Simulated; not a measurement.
# Te2Pt (1T monolayer): band gap by G0W0 on PBE

Wanted: the fundamental gap of Te2Pt (1T monolayer) with a many-body correction, and what it costs.

Method: PBE, then G0W0 on it, plane waves, PAW.

## (1) Set-up

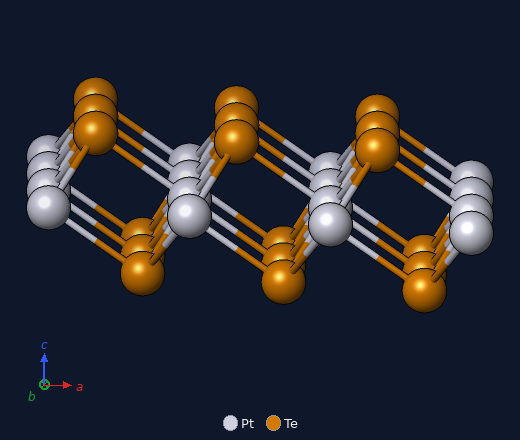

The cell as given, nearly edge on (platinum light grey, tellurium orange). 3×3×1 cells are drawn. Some periodic images of atoms are drawn too.

The cell holds 3 atoms: 1 Pt and 2 Te. Its edges and angles: a = 4.139 Å, b = 4.139 Å, c = 33.900 Å, α = 90.0°, β = 90.0°, γ = 120.0°. Vacuum lies along c.

The start is a generated structure, not a measured one. Spin-orbit coupling is left out unless a step names it. The Coulomb interaction is cut off across the vacuum.

## (2) Relaxation

A relaxation at this level of theory: leftover forces would pass straight into the levels.

This step: DFT, PBE, plane waves, PAW; PAW set soft_1.

input.yaml

```yaml
crystal:
  lattice:
    - [4.13854172, 0.0, 0.0]
    - [-2.06927086, 3.5840822641, 0.0]
    - [0.0, 0.0, 33.9]
  atoms:
    - { symbol: Pt, position: [0.0, 0.0, 0.5] }
    - { symbol: Te, position: [0.3333333333, 0.6666666667, 0.5496061027] }
    - { symbol: Te, position: [0.6666666667, 0.3333333333, 0.4503938973] }
  periodic: [true, true, false]
kpoints:
  mp_grid: { grid: [6, 6, 1] }
hamiltonian:
  xc: pbe
  pseudopotentials: { kind: paw, paw: { folder: soft_1 } }
scf:
  occupations: { method: fermi_dirac, width: 0.02 }
relax:
  f_tol: 0.01
  max_steps: 100
  cell: {}
```

Run with:

```bash
$ dft run input.yaml --threads 4 --pin off --max-ram 17510MiB --backend cpu --events-out ev --progress --plain --runs-dir out
```

Numbers of over 12 decimals in the logs are rounded to 6 here.

Output:

```text
Engine: dft, aarch64-unknown-linux-gnu
Pseudopotentials: kind: paw
Pseudopotential: Pt, paw, valence charge 18, recommended cutoff 420 eV (normal), soft_1/Pt.paw
Pseudopotential: Te, paw, valence charge 16, recommended cutoff 420 eV (normal), soft_1/Te.paw
Functional definition: PBE
  parameter kappa = 0.804
  parameter beta = 0.066725
  exchange = pbe_x(kappa = kappa, mu = beta*pi^2/3)
  correlation = pbe_c(beta = beta)
Crystal: 3 atoms, lattice volume = 502.834 Å³
Basis set: ecut = 420 eV, 9689 PW (Γ), exchange–correlation on 60×60×480 points (8 copies of the dense FFT grid, shifted against one another)
Bands: 30, of which v1, the nominal top of the filled ones, is band 25 counted from 1 (24 counted from 0)
Symmetry: 12 space group operations
Space group: P-3m1 (ITA 164), of the structure as read, at distance tolerance 8.0e-5 Å
k-points: 7 of 36
Non-local potential: Pt, projectors of the file, l = 0: 3, l = 1: 2, l = 2: 2, l = 3: 1
Non-local potential: Te, projectors of the file, l = 0: 2, l = 1: 2, l = 2: 2, l = 3: 1
PAW form: soft (Blöchl's): semilocal exchange-correlation on the pseudo side does not see the compensation charge
PAW one-centre angular grid: Pt, 590 points (default); XC on 64 Gauss nodes
PAW one-centre angular grid: Te, 590 points (default); XC on 64 Gauss nodes
Initial density: superposition of atomic densities (neutral atoms: chi_scale 0, normalization atom)
Initial wavefunctions: pseudopotential atomic-orbital guess
Functional: x = pbe(κ = 0.804, μ = 0.219515), c = pbe(β = 0.066725)
SCF iter   1: F=—  HF=-26485.353355 eV  |F-HF|=—  |Δ(HF+E_count)|=         —  Δρ=2.29e-2  dr2=2.61e0  ethr=3.10e-3  ⟨swp⟩=15.4  Hψ=1390  notcnv=0
preconditioner: auto → Resta (q_TF=auto, 1.857 Å⁻¹)  ε∞=2.2  [insulator: Δε(μ)=0.747 eV  Ē_g=7.140 eV  σ=0.020 eV  W_gap=1.00  n_scr=62 (ndim 8)  ℏωp=7.8 eV  f_vac=0.777  D(μ)=0.00/eV (n_scr^D=0)  ε∞_Penn≈2.2  vacuum switching on, ρ_ref=3.7e-3 e/Å³]
SCF iter   2: F=—  HF=-26485.413561 eV  |F-HF|=—  |Δ(HF+E_count)|=   6.02e-2  Δρ=1.60e-2  dr2=3.44e0  ethr=3.10e-3  ⟨swp⟩=3.9  Hψ=560  notcnv=0  defer=2
preconditioner: auto → LDOS  [insulator: Δε(μ)=0.130 eV  Ē_g=7.518 eV  σ=0.020 eV  W_gap=0.89  n_scr=62 (ndim 8)  ℏωp=7.8 eV  f_vac=0.778  D(μ)=0.96/eV (n_scr^D=6)  ε∞_Penn≈2.1  β→1.0]
SCF iter   3: F=—  HF=-26484.884431 eV  |F-HF|=—  |Δ(HF+E_count)|=   5.29e-1  Δρ=3.59e-3  dr2=4.57e-2  ethr=3.10e-3  ⟨swp⟩=3.1  Hψ=363  notcnv=0  defer=1
SCF iter   4: F=—  HF=-26484.883778 eV  |F-HF|=—  |Δ(HF+E_count)|=   6.53e-4  Δρ=1.01e-3  dr2=8.32e-3  ethr=9.14e-5  ⟨swp⟩=5.1  Hψ=569  notcnv=0  defer=2
SCF iter   5: F=—  HF=-26484.882033 eV  |F-HF|=—  |Δ(HF+E_count)|=   1.75e-3  Δρ=2.71e-4  dr2=5.90e-4  ethr=1.66e-5  ⟨swp⟩=4.1  Hψ=477  notcnv=0  defer=2
SCF iter   6: F=—  HF=-26484.882270 eV  |F-HF|=—  |Δ(HF+E_count)|=   2.37e-4  Δρ=5.61e-5  dr2=2.72e-5  ethr=1.18e-6  ⟨swp⟩=3.3  Hψ=441  notcnv=0  defer=2
SCF iter   7: F=—  HF=-26484.882346 eV  |F-HF|=—  |Δ(HF+E_count)|=   7.58e-5  Δρ=1.98e-5  dr2=1.82e-6  ethr=5.45e-8  ⟨swp⟩=3.3  Hψ=363  notcnv=0  defer=2
SCF iter   8: F=-26484.882347 eV  HF=-26484.882347 eV  |F-HF|=1.84e-7  |Δ(HF+E_count)|=   1.05e-6  Δρ=2.64e-6  dr2=2.99e-8  ethr=2.00e-10  ⟨swp⟩=5.0  Hψ=1194  notcnv=0
SCF 1 converged in 8 iterations: F = -26484.882347 eV  dr2 = 2.99e-8
  greatest PAW one-centre occupation: 1.000 electrons in one spin orbital (limit 2), on the Pt atom at site 0 (counted from 0), in its partial waves of l = 0
relax step   1: F+E_penalty+E_count = -26484.88234675 eV  Δ(F+E_penalty+E_count) = +0.000e0 eV  max|allowed force component| = 2.394e0 eV/Å  Δτ_max = 0.0000 Å  P = -6.483 N/m  Ω = 502.834 Å³  fix = [c, alpha, beta]  reactions: c -0.000 N/m  (8 SCF iters, dr2 threshold 1.00e-7 eV, accepted)
[...]
relax step   2: F+E_penalty+E_count = -26485.68862181 eV  Δ(F+E_penalty+E_count) = -8.063e-1 eV  max|allowed force component| = 1.210e0 eV/Å  Δτ_max = 0.1975 Å  P = -4.116 N/m  Ω = 495.866 Å³  energy of the carried Pulay correction = +2.299e-4 eV  fix = [c, alpha, beta]  reactions: c -0.000 N/m  (9 SCF iters, dr2 threshold 3.00e-7 eV, accepted)
[...]
relax step   3: F+E_penalty+E_count = -26485.80526793 eV  Δ(F+E_penalty+E_count) = -1.166e-1 eV  max|allowed force component| = 1.020e0 eV/Å  Δτ_max = 0.1805 Å  P = +2.854 N/m  Ω = 472.951 Å³  energy of the carried Pulay correction = +1.009e-3 eV  fix = [c, alpha, beta]  reactions: c +0.000 N/m  (7 SCF iters, dr2 threshold 3.00e-7 eV, accepted)
[...]
relax step   4: F+E_penalty+E_count = -26485.89226096 eV  Δ(F+E_penalty+E_count) = -8.699e-2 eV  max|allowed force component| = 1.388e-1 eV/Å  Δτ_max = 0.0880 Å  P = -0.698 N/m  Ω = 480.248 Å³  energy of the carried Pulay correction = +7.571e-4 eV  fix = [c, alpha, beta]  reactions: c -0.000 N/m  (7 SCF iters, dr2 threshold 3.00e-7 eV, accepted)
[...]
relax step   5: F+E_penalty+E_count = -26485.89564388 eV  Δ(F+E_penalty+E_count) = -3.383e-3 eV  max|allowed force component| = 1.043e-2 eV/Å  Δτ_max = 0.0059 Å  P = -0.136 N/m  Ω = 477.157 Å³  energy of the carried Pulay correction = +8.635e-4 eV  fix = [c, alpha, beta]  reactions: c -0.000 N/m  (5 SCF iters, dr2 threshold 3.00e-7 eV, accepted)
[...]
relax step   6: F+E_penalty+E_count = -26485.89582363 eV  Δ(F+E_penalty+E_count) = -1.797e-4 eV  max|allowed force component| = 4.174e-3 eV/Å  Δτ_max = 0.0011 Å  P = -0.005 N/m  Ω = 476.027 Å³  energy of the carried Pulay correction = +9.025e-4 eV  fix = [c, alpha, beta]  reactions: c -0.000 N/m  (5 SCF iters, dr2 threshold 2.60e-8 eV, accepted)
[...]
relax step   7: F+E_penalty+E_count = -26485.89463935 eV  Δ(F+E_penalty+E_count) = +1.184e-3 eV  max|allowed force component| = 4.520e-3 eV/Å  Δτ_max = 0.0000 Å  P = +0.001 N/m  Ω = 476.027 Å³  fix = [c, alpha, beta]  reactions: c +0.000 N/m  stress off target by 1.14e-3 N/m on what of the cell is left free  SCF on the basis re-selected at this cell (its energy is not comparable with the rows above)  (7 SCF iters)
basis re-selected at this cell: Δ(F+E_penalty+E_count) = +1.184e-3 eV, ΔP = +0.006 N/m vs the last step (what re-selecting the basis moved, of the pressure what is left beyond the Pulay correction that the steps carried, after the strain that the cell walked since its last selection, with what the two solves' SCF thresholds leave and, on support functions, any second-order correction that the steps lacked; it is no measure of the basis error at this ecutwfc). The dense FFT grid was sized anew with the basis: this SCF ran on 27×27×240 points, the steps before it on 30×30×240, so part of this shift can come from that change (see relax.cell in the input reference). [rest of the remark cut]
SCF converged after 7 iterations
Free energy (F): -26485.894639 eV
Harris-Foulkes:  -26485.894639 eV  (|F-HF|=2.55e-11)
Internal energy: -26485.894639 eV  (E = F + TS)
E sigma→0 (E₀):  -26485.894639 eV
Fermi energy:    -4.308916 eV
--- Per-component energies (eV) ---
  E_band       = -1594.214648
  E_kinetic    = 940.073580
  E_local      = -119190.797036  (includes V_loc(G=0)·N_el)
  E_nonlocal   = 334.209261
  E_hartree    = 58952.984042
  E_xc         = -476.773909
  E_vxc        = -474.511349  (∫ρ·V_xc dr)
  E_paw        = -18826.064257  (= ΣΔE_a)
  E_vpaw       = -1109.158358  (= ΣTr[D̂ρ^β])
  E_aug_tail   = 0.001249  (compensation charges beyond the density's cutoff)
  E_ewald      = 51780.472431
  E_smearing   = -0.000000  (= −TS)
  E_closure    = -0.000000  (closes the sum)
  Σ components = -26485.894639   (vs F -26485.894639, Δ=0.00e0)
--- Forces (eV/Å), atoms counted from 1 ---
  atom   1  Pt    -0.00000000     0.00000000     0.00000000
  atom   2  Te     0.00000000     0.00000000     0.00451973
  atom   3  Te    -0.00000000     0.00000000    -0.00451973
  max |Σ_I F_I| component: 1.05e-30 eV/Å
--- 2D stress c σ (N/m, compression-positive) ---
        0.001139      -0.000000       0.000000
       -0.000000       0.001139       0.000000
        0.000000       0.000000       0.000000
  P = ½ c Tr σ = 0.0011 N/m
--- Relaxed structure (6 steps of the walk, 6 accepted, 1 SCFs on fresh bases) ---
  F+E_penalty+E_count = -26485.89463935 eV   max|allowed force component| = 4.520e-3 eV/Å   (the final SCF, on the basis selected at the relaxed cell)
  cell:  # Å, volume = 476.0271 Å³
    - [4.026713, 0, 0]
    - [-2.013356, 3.487236, 0]
    - [0, 0, 33.9]
  atoms:
    - { symbol: Pt, position: [0, 0, 0.500000] }
    - { symbol: Te, position: [0.333333, 0.666667, 0.540911] }
    - { symbol: Te, position: [0.666667, 0.333333, 0.459089] }
```

Elapsed: 12 s, on 4 threads of Arm Neoverse V1, shared host; peak memory 0.79 GiB.

The steps of the relaxation:

| step | energy less that of the first step (eV) | largest force component (eV/Å) | volume (Å³) |
| --- | --- | --- | --- |
| 1 | 0.0000 | 2.3944 | 502.83 |
| 2 | -0.8063 | 1.2099 | 495.87 |
| 3 | -0.9229 | 1.0204 | 472.95 |
| 4 | -1.0099 | 0.1388 | 480.25 |
| 5 | -1.0133 | 0.0104 | 477.16 |
| 6 | -1.0135 | 0.0042 | 476.03 |
| 7* | -1.0123 | 0.0045 | 476.03 |

Relaxation steps marked * repeat the geometry before them on a plane-wave basis chosen anew for their cell, so energy and pressure can jump there.

The run keeps the 12 symmetry operations that it works with, so distortions that break them were not tested.

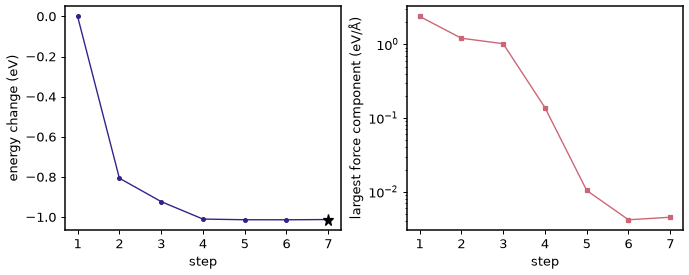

Energy and largest force along the relaxation. Stars mark steps on a basis chosen anew.

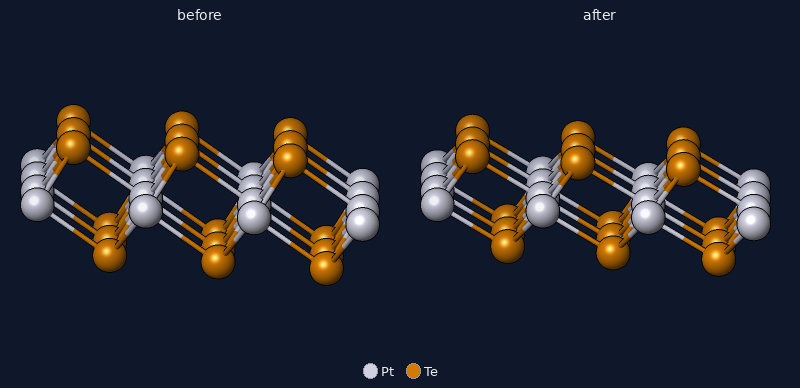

Before and after, at one scale.

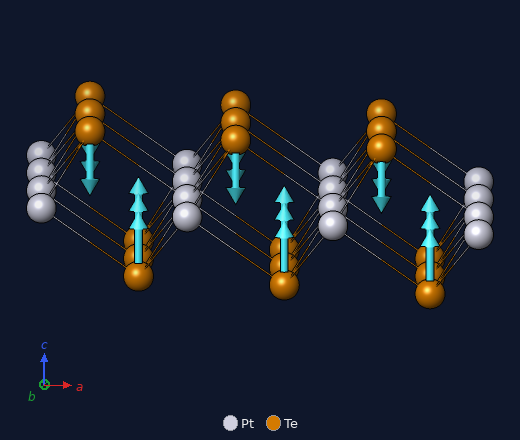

Displacements in the relaxation, exaggerated, measured against the changing cell; the longest in the cell stands for 0.29 Å. 3×3×1 cells are drawn. Some periodic images of atoms are drawn too.

| cell as run | before | after | change |
| --- | --- | --- | --- |
| a (Å) | 4.139 | 4.027 | -2.7 % |
| b (Å) | 4.139 | 4.027 | -2.7 % |

The atoms that moved most (Å, along periodic axes as changes of fractional coordinates times the final cell, across vacuum about the mean position):

| atom | dx | dy | dz | length |
| --- | --- | --- | --- | --- |
| Te3 | 0.000 | 0.000 | 0.295 | 0.295 |
| Te2 | 0.000 | 0.000 | -0.295 | 0.295 |

Final coordinates:

```cif
data_structure
_symmetry_space_group_name_H-M 'P 1'
_symmetry_Int_Tables_number 1
_cell_length_a 4.0267
_cell_length_b 4.0267
_cell_length_c 33.9000
_cell_angle_alpha 90.000
_cell_angle_beta 90.000
_cell_angle_gamma 120.000
_cell_volume 476.03
loop_
_atom_site_label
_atom_site_type_symbol
_atom_site_fract_x
_atom_site_fract_y
_atom_site_fract_z
_atom_site_occupancy
Pt1 Pt 0.00000 0.00000 0.50000 1
Te2 Te 0.33333 0.66667 0.54091 1
Te3 Te 0.66667 0.33333 0.45909 1
```

## (3) Bands along the symmetry lines

Levels along a band path, at the cheap level, show where the edges lie and whether the meshes to come will hold them.

The cell differs from the one that the last finished run ended in (c 33.900 → 28.700 Å).

input.yaml

```yaml
crystal:
  lattice:
    - [4.0267128038, 0.0, 0.0]
    - [-2.0133564019, 3.4872355818, 0.0]
    - [0.0, 0.0, 28.7]
  atoms:
    - { symbol: Pt, position: [0.0, 0.0, 0.5] }
    - { symbol: Te, position: [0.3333333333, 0.6666666667, 0.5483232634] }
    - { symbol: Te, position: [0.6666666667, 0.3333333333, 0.4516767366] }
  periodic: [true, true, false]
kpoints:
  mp_grid: { grid: [6, 6, 1] }
  band_path:
    path:
      - [0, 0, 0]
      - [0.5, 0, 0]
      - [0.3333333333333, 0.3333333333333, 0]
      - [0, 0, 0]
    npoints: 10
hamiltonian:
  xc: pbe
  pseudopotentials: { kind: paw, paw: { folder: soft_1 } }
scf:
  occupations: { method: fermi_dirac, width: 0.02 }
  n_extra_bands: 5
output:
  eigenvalues: true
  forces: true
  stress: true
  write_density: true
  write_potential: true
  elf: true
  volumetric_format: npy
```

Output:

```text
[...]
Crystal: 3 atoms, lattice volume = 403.008 Å³
Basis set: ecut = 420 eV, 7907 PW (Γ), exchange–correlation on 54×54×384 points (8 copies of the dense FFT grid, shifted against one another)
Bands: 30, of which v1, the nominal top of the filled ones, is band 25 counted from 1 (24 counted from 0)
Symmetry: 12 space group operations
[...]
k-points: 7 of 36
[...]
SCF iter   1: F=—  HF=-26486.342265 eV  |F-HF|=—  |Δ(HF+E_count)|=         —  Δρ=2.52e-2  dr2=2.40e0  ethr=3.10e-3  ⟨swp⟩=16.3  Hψ=1530  notcnv=0
[...]
SCF iter   8: F=-26485.894644 eV  HF=-26485.894644 eV  |F-HF|=1.69e-8  |Δ(HF+E_count)|=   7.49e-7  Δρ=2.59e-6  dr2=2.56e-8  ethr=2.00e-10  ⟨swp⟩=23.4  Hψ=2243  notcnv=0
SCF 1 converged in 8 iterations: F = -26485.894644 eV  dr2 = 2.56e-8
[...]
NSCF: frozen V_eff on 31 k-points
WARN: The output density's exchange-correlation potential varies sharply where the density is thin. Do not read a vacuum level from v_tot or v_xc, or from such a field of the output density. On a cell that repeats whose density bears no net charge and no dipole along the vacuum's axis use v_es (v_loc + v_h of the components); under efield.dipole_correction with no amplitude use v_es + v_field, which holds any externa [...]
SCF converged after 8 iterations
Free energy (F): -26485.894644 eV
[...]
Internal energy: -26485.894644 eV  (E = F + TS)
E sigma→0 (E₀):  -26485.894644 eV
Fermi energy:    -4.308879 eV
[...]
--- Forces (eV/Å), atoms counted from 1 ---
  atom   1  Pt     0.00000000     0.00000000     0.00000000
  atom   2  Te    -0.00000000     0.00000000     0.00450846
  atom   3  Te     0.00000000     0.00000000    -0.00450846
  max |Σ_I F_I| component: 8.67e-19 eV/Å
--- 2D stress c σ (N/m, compression-positive) ---
        0.001140       0.000000       0.000000
       -0.000000       0.001140       0.000000
        0.000000       0.000000       0.000000
  P = ½ c Tr σ = 0.0011 N/m
--- Band table (eV; the first three rows and the last of 7) ---
  k-point 0: bands = [... 21 lower, -6.6657, -5.4082, -4.7955, -4.7955, -2.4643, -2.4643, -0.9822 (-0.9828°), -0.7028, ... 1 higher]
  k-point 1: bands = [... 21 lower, -7.1723, -5.5221, -5.0922, -5.0345, -3.7989, -2.7471, -0.3420, -0.1996, ... 1 higher]
  k-point 2: bands = [... 21 lower, -7.5764, -6.7052, -6.0545, -5.7008, -3.5848, -2.7857, -1.3651, 0.4385, ... 1 higher]
  k-point 6: bands = [... 21 lower, -7.8344, -7.2197, -6.4302, -6.4302, -3.6985, -3.6985, -0.3665, 1.8026, ... 1 higher]
  ° read free of the cell's end (the report's vacuum.weakly_bound_levels)
```

Run time: 4.2 s. Hardware: 4 threads; peak memory 0.69 GiB.

Numbers from this step:

* filled bands: 25
* gap: 0.7993 eV
* valence top at: Γ
* conduction bottom at: k = (0.200, 0.000, 0.000)
* least direct gap: 1.021 eV
* cell height: 28.7 Å
* thickness between outer atoms: 2.774 Å
* ionisation potential (top face): 4.795 eV
* electron affinity (top face): 3.996 eV

The gap is indirect, with the least direct gap 0.22 eV higher.

The electronic bands at the labelled points (eV, zero at the top of the highest nominally filled band):

| point | band 22 | band 23 | band 24 | band 25 | band 26 | band 27 | band 28 | band 29 |
| --- | --- | --- | --- | --- | --- | --- | --- | --- |
| Γ | -1.87 | -0.61 | 0.00 | 0.00 | 2.33 | 2.33 | 3.81 | 4.09 |
| M | -2.86 | -2.53 | -2.04 | -1.58 | 1.68 | 2.07 | 3.17 | 5.04 |
| K | -3.04 | -2.42 | -1.63 | -1.63 | 1.10 | 1.10 | 4.43 | 6.60 |
| Γ | -1.87 | -0.61 | 0.00 | 0.00 | 2.33 | 2.33 | 3.81 | 4.09 |

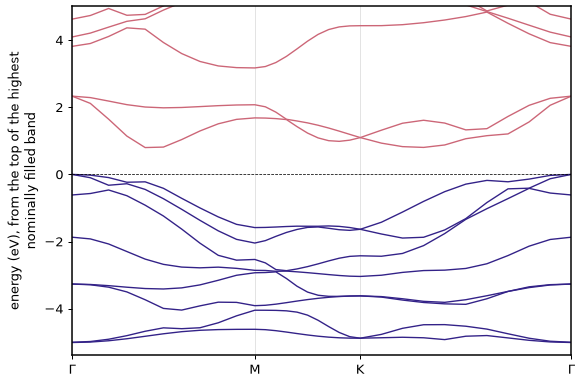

Electronic bands along the path; lines of filled and empty bands in two colours.

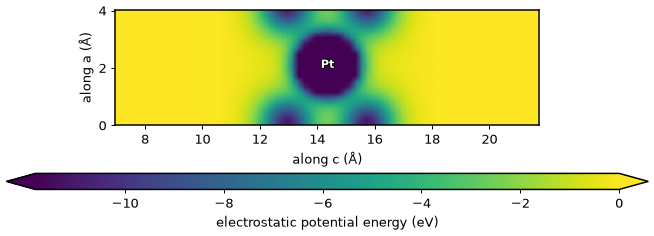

Electrostatic potential energy in the ca plane at fractional y = 0.000, with atoms of Pt within 0.2 Å of it. With pseudopotentials it is smooth inside the atoms' cores, unlike the true potential. The map starts off the cell's origin, so that atoms lie inside it. The far vacuum is left out of the map.

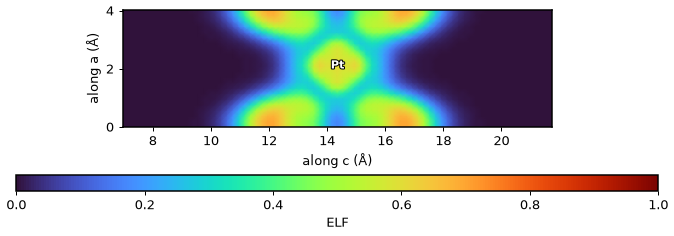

ELF in the ca plane at fractional y = 0.000, with atoms of Pt within 0.2 Å of it. It is the smooth field of the valence electrons, not physical close to the nuclei. The map starts off the cell's origin, so that atoms lie inside it. The far vacuum is left out of the map.

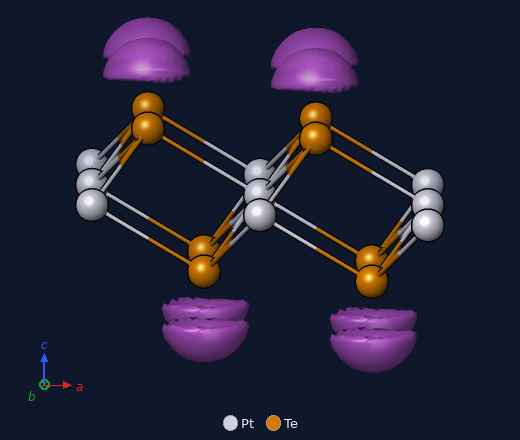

Surface of ELF = 0.78. 2×2×1 cells are drawn.

(Part 1 of 2 ends here.)

[Paths, hosts, dates, memory and timing lines, banners, echoed tables and standing remarks are left out of the program output.]

[Logs are printed without paths, hosts, clocks, repeated set-up lines and the standing remarks that a program may print on its own settings, such as how far it seeks lower states.]

[Runs of the session that timed out or met a known fault of the program may be left out.]

[Cells called generated may have been cut or substituted from an entry of the Crystallography Open Database or the Materials Project.]

[Hosts, paths, dates, database ids (printed as entryN), source tags and the programs' standing remarks are cut or masked in the printed files.]
